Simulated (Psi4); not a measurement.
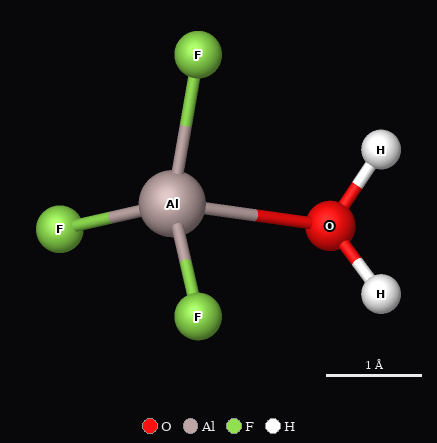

*The structure as given in the input (ball-and-stick view, seen at a tilt). Sticks mark near contacts.*

Bond lengths as drawn: Al–F 1.64 to 1.65 Å, Al–O 1.94 Å and H–O 0.97 Å.

**AlH$_{2}$OF$_{3}$: single-point calculation**

System: AlH$_{2}$OF$_{3}$.
Method: r2SCAN/def2-TZVPP, RKS (Psi4 1.11).

The geometry comes from this level: PBE0-D4/def2-TZVP.

Output
```
Psi4 1.11 release

   => Loading Basis Set <=

    Name: DEF2-TZVPP
    Role: ORBITAL
    Keyword: BASIS

         ---------------------------------------------------------
                                   SCF
                              RKS Reference
                        1 Threads,   1525 MiB Core
         ---------------------------------------------------------

  ==> Geometry <==

    Molecular point group: c1
    Full point group: C1

    Geometry (in Angstrom), charge = 0, multiplicity = 1:

       Center              X                  Y                   Z               Mass
    ------------   -----------------  -----------------  -----------------  -----------------
         O           -1.240758532734     1.008130976160     0.674131588218    15.994914619570
         AL           0.126241467266    -0.128969023840    -0.093768411782    26.981538530000
         F            0.592741467266    -0.833169023840     1.329431588218    18.998403162730
         F           -0.660158532734    -1.079269023840    -1.180768411782    18.998403162730
         F            1.060341467266     1.097130976160    -0.696268411782    18.998403162730
         H           -1.332158532734     0.878230976160     1.626131588218     1.007825032230
         H           -1.073358532734     1.944030976160     0.508131588218     1.007825032230

  Running in c1 symmetry.

  Rotational constants: A =      0.11911  B =      0.11561  C =      0.10558 [cm^-1]
  Rotational constants: A =   3570.90297  B =   3465.87839  C =   3165.28607 [MHz]
  Nuclear repulsion =  252.174320824782797

  Charge       = 0
  Multiplicity = 1
  Electrons    = 50
  Nalpha       = 25
  Nbeta        = 25

  ==> Algorithm <==

  SCF Algorithm Type is DF.
  DIIS enabled.
  MOM disabled.
  Fractional occupation disabled.
  Guess Type is SAPGAU.
  Energy threshold   = 1.00e-06
  Density threshold  = 1.00e-06
  Integral threshold = 1.00e-12

  ==> Primary Basis <==

  Basis Set: DEF2-TZVPP
    Blend: DEF2-TZVPP
    Number of shells: 70
    Number of basis functions: 194
    Number of Cartesian functions: 222
    Spherical Harmonics?: true
    Max angular momentum: 3

  ==> DFT Potential <==

   => LibXC <=

    Version 7.1.2

   => Composite Functional: R2SCAN <=

    r2SCAN Meta-GGA XC Functional  (0.1021/acs.jpclett.0c02405)

    Deriv               =              1
    GGA                 =           TRUE
    Meta                =           TRUE

    Exchange Hybrid     =          FALSE
    MP2 Hybrid          =          FALSE

   => Exchange Functionals <=

    1.0000   XC_MGGA_X_R2SCAN

   => Correlation Functionals <=

    1.0000   XC_MGGA_C_R2SCAN

   => LibXC Density Thresholds  <==

    XC_MGGA_C_R2SCAN:  1.00E-15
    XC_MGGA_X_R2SCAN:  1.00E-11

   => Molecular Quadrature <=

    Radial Scheme          =       TREUTLER
    Pruning Scheme         =           NONE
    Nuclear Scheme         =       TREUTLER

    Blocking Scheme        =         OCTREE
    BS radius alpha        =              1
    Pruning alpha          =              1
    Radial Points          =             75
    Spherical Points       =            302
    Total Points           =         152475
    Total Blocks           =           1206
    Max Points             =            256
    Max Functions          =            187
    Weights Tolerance      =       1.00E-15

   => Loading Basis Set <=

    Name: (DEF2-TZVPP AUX)
    Role: JKFIT
    Keyword: DF_BASIS_SCF

   => Loading Basis Set <=

    Name: SAP_HELFEM_LARGE
    Role: ORBITAL
    Keyword: SAPGAU_BASIS

  ==> Integral Setup <==

  DFHelper Memory: AOs need 0.135 GiB; user supplied 0.135 GiB.
  SCF_SUBTYPE=INCORE selected. In-core MEM_DF algorithm will be used.
  Using in-core AOs.

  ==> MemDFJK: Density-Fitted J/K Matrices <==

    J tasked:                   Yes
    K tasked:                    No
    wK tasked:                   No
    Memory [MiB]:               138
    Algorithm:                 Core
    Schwarz Cutoff:           1E-12
    Mask sparsity (%):       5.2078
    Fitting Condition:        1E-10

   => Auxiliary Basis Set <=

  Basis Set: (DEF2-TZVPP AUX)
    Blend: DEF2-UNIVERSAL-JKFIT
    Number of shells: 150
    Number of basis functions: 472
    Number of Cartesian functions: 567
    Spherical Harmonics?: true
    Max angular momentum: 4

  Cached 50.0% of DFT collocation blocks in 0.711 [GiB].

  Minimum eigenvalue in the overlap matrix is 1.2874937096E-03.
  Reciprocal condition number of the overlap matrix is 1.9967123227E-04.
    Using symmetric orthogonalization.

  ==> Pre-Iterations <==

   -------------------------------------------------------
    Irrep   Nso     Nmo     Nalpha   Nbeta   Ndocc  Nsocc
   -------------------------------------------------------
     A        194     194      25      25      25       0
   -------------------------------------------------------
    Total     194     194      25      25      25       0
   -------------------------------------------------------

  ==> Iterations <==

                           Total Energy        Delta E     RMS |[F,P]|

   @DF-RKS iter   1:  -618.21205643667474   -6.18212e+02   6.15627e-03 ADIIS/DIIS
   @DF-RKS iter   2:  -617.86075614049719    3.51300e-01   7.94704e-03 ADIIS/DIIS
   @DF-RKS iter   3:  -618.64633450260931   -7.85578e-01   1.19174e-03 ADIIS/DIIS
   @DF-RKS iter   4:  -618.66436885239341   -1.80343e-02   2.20493e-04 ADIIS/DIIS
   @DF-RKS iter   5:  -618.66492634825499   -5.57496e-04   8.10973e-05 DIIS
   @DF-RKS iter   6:  -618.66498019683991   -5.38486e-05   3.75377e-05 DIIS
   @DF-RKS iter   7:  -618.66499497922337   -1.47824e-05   5.59558e-06 DIIS
   @DF-RKS iter   8:  -618.66499524173207   -2.62509e-07   1.56396e-06 DIIS
   @DF-RKS iter   9:  -618.66499526301243   -2.12804e-08   7.69078e-07 DIIS
  Energy and wave function converged.

  ==> Post-Iterations <==

   Electrons on quadrature grid:
      Ntotal   =   49.9999693697 ; deviation = -3.063e-05

    Orbital Energies [Eh]
    ---------------------

    Doubly Occupied:

       1A    -55.763586     2A    -24.437408     3A    -24.437394
       4A    -24.431226     5A    -19.079147     6A     -4.073149
       7A     -2.613953     8A     -2.609458     9A     -2.609185
      10A     -1.108836    11A     -1.093817    12A     -1.089665
      13A     -1.084685    14A     -0.622154    15A     -0.522076
      16A     -0.433062    17A     -0.411789    18A     -0.390306
      19A     -0.384380    20A     -0.359225    21A     -0.356796
      22A     -0.356414    23A     -0.350802    24A     -0.343213
      25A     -0.332249

    Virtual:

      26A     -0.039194    27A      0.033001    28A      0.046440
      29A      0.092838    30A      0.096023    31A      0.125115
      32A      0.219724    33A      0.225883    34A      0.226983
      35A      0.231697    36A      0.277507    37A      0.298365
      38A      0.328389    39A      0.350366    40A      0.362926
      41A      0.371841    42A      0.382950    43A      0.459723
      44A      0.479314    45A      0.496779    46A      0.552777
      47A      0.571014    48A      0.585267    49A      0.641608
      50A      0.665866    51A      0.675429    52A      0.679422
      53A      0.743681    54A      0.748081    55A      0.760624
      56A      0.775307    57A      0.808730    58A      0.811310
      59A      0.871011    60A      0.886721    61A      0.894931
      62A      0.898087    63A      0.904438    64A      0.922009
      65A      0.963548    66A      0.965083    67A      1.002594
      68A      1.026812    69A      1.042475    70A      1.088868
      71A      1.119730    72A      1.175816    73A      1.194131
      74A      1.232954    75A      1.277623    76A      1.296639
      77A      1.722234    78A      1.801733    79A      1.824159
      80A      1.834304    81A      1.852389    82A      1.961476
      83A      2.036255    84A      2.050306    85A      2.081572
      86A      2.109058    87A      2.153487    88A      2.170877
      89A      2.188104    90A      2.196146    91A      2.304771
      92A      2.376131    93A      2.382856    94A      2.400844
      95A      2.418099    96A      2.494673    97A      2.499889
      98A      2.528681    99A      2.647701   100A      2.690706
     101A      2.716884   102A      2.717265   103A      2.873080
     104A      3.118758   105A      3.156648   106A      3.183710
     107A      3.291394   108A      3.295297   109A      3.303492
     110A      3.315116   111A      3.350550   112A      3.359959
     113A      3.361928   114A      3.391627   115A      3.454389
     116A      3.469012   117A      3.476570   118A      3.511063
     119A      3.517598   120A      3.523401   121A      3.587427
     122A      3.776654   123A      3.841252   124A      3.893802
     125A      3.906238   126A      3.933510   127A      4.016836
     128A      4.162863   129A      4.189383   130A      4.194435
     131A      4.214261   132A      4.284335   133A      4.325414
     134A      4.502695   135A      4.724268   136A      4.776402
     137A      4.879332   138A      5.103872   139A      5.634239
     140A      6.110755   141A      6.489348   142A      6.527806
     143A      6.594765   144A      6.693520   145A      6.695388
     146A      6.833582   147A      6.969661   148A      6.970891
     149A      6.974458   150A      6.979352   151A      6.985482
     152A      6.988619   153A      6.992720   154A      6.995865
     155A      6.998001   156A      7.000640   157A      7.003897
     158A      7.005886   159A      7.015071   160A      7.017516
     161A      7.021808   162A      7.025304   163A      7.036281
     164A      7.040245   165A      7.049033   166A      7.064199
     167A      7.077313   168A      7.078510   169A      7.409808
     170A      7.436700   171A      7.815076   172A      8.112488
     173A      8.351159   174A      8.416181   175A      8.426306
     176A      8.464084   177A      8.473583   178A      8.500547
     179A      8.667440   180A      8.686674   181A      8.697146
     182A      8.728600   183A      8.746073   184A      8.774546
     185A      8.777906   186A      8.861742   187A      8.947958
     188A      9.496448   189A      9.845757   190A      9.851868
     191A     43.704695   192A     56.918120   193A     56.922298
     194A     56.973511

    Final Occupation by Irrep:
              A
    DOCC [    25 ]
    NA   [    25 ]
    NB   [    25 ]

  @DF-RKS Final Energy:  -618.66499526301243

   => Energetics <=

    Nuclear Repulsion Energy =            252.1743208247827965
    One-Electron Energy =               -1364.8384815095953400
    Two-Electron Energy =                 553.5018122166170542
    DFT Exchange-Correlation Energy =     -59.5026467948169611
    Empirical Dispersion Energy =           0.0000000000000000
    VV10 Nonlocal Energy =                  0.0000000000000000
    Total Energy =                       -618.6649952630124289

Computation Completed

Properties will be evaluated at   0.000000,   0.000000,   0.000000 [a0]

Properties computed using the SCF density matrix

 Multipole Moments:

 ------------------------------------------------------------------------------------
     Multipole            Electronic (a.u.)      Nuclear  (a.u.)        Total (a.u.)
 ------------------------------------------------------------------------------------

 L = 1.  Multiply by 2.5417464519 to convert [e a0] to [Debye]
 Dipole X            :          2.2095376           -3.3148189           -1.1052813
 Dipole Y            :         -2.1116544            3.5393603            1.4277059
 Dipole Z            :         -1.5021949            2.6075942            1.1053993
 Magnitude           :                                                    2.1170495

 ------------------------------------------------------------------------------------

	total time  =         12 seconds =       0.20 minutes
```

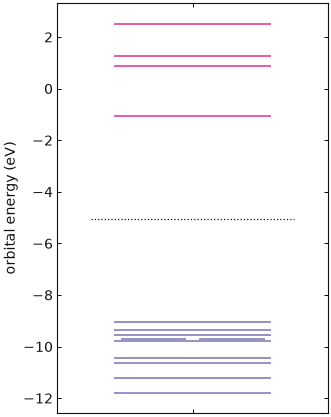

*Orbital energies near the frontier; the dotted line parts filled from empty levels, and levels within 0.02 eV of each other stand side by side.*

Highest filled −9.04 eV, lowest empty −1.07 eV, 7.97 eV apart.

This output came from the following input.

Input file (run.py)
```python
import psi4

psi4.set_memory('1600 MB')
psi4.set_num_threads(1)
psi4.set_output_file('psi4.out', False)

mol = psi4.geometry("""
0 1
O     -0.871000     0.586100     0.358000
Al     0.496000    -0.551000    -0.409900
F      0.962500    -1.255200     1.013300
F     -0.290400    -1.501300    -1.496900
F      1.430100     0.675100    -1.012400
H     -0.962400     0.456200     1.310000
H     -0.703600     1.522000     0.192000
units angstrom
symmetry c1
""")

options = {'basis': 'def2-TZVPP', 'scf_type': 'df', 'guess': 'sapgau'}
psi4.set_options(options)

e_tot, wfn = psi4.energy("r2scan", return_wfn=True)
print(f'total energy {e_tot:.8f} hartree = {e_tot * 27.211386:.5f} eV')
```

Run as:
```bash
python run.py
```

Summary

```csv
quantity,value
outcome,converged
total energy,−618.664995 hartree
basis functions,194
HOMO,−9.04 eV
LUMO,−1.07 eV
dipole moment,5.38 D
hardware,"1 thread of Intel Xeon (Granite Rapids), 16 GiB of memory available, shared host"
wall time,14 s
peak memory,1.1 GiB
```
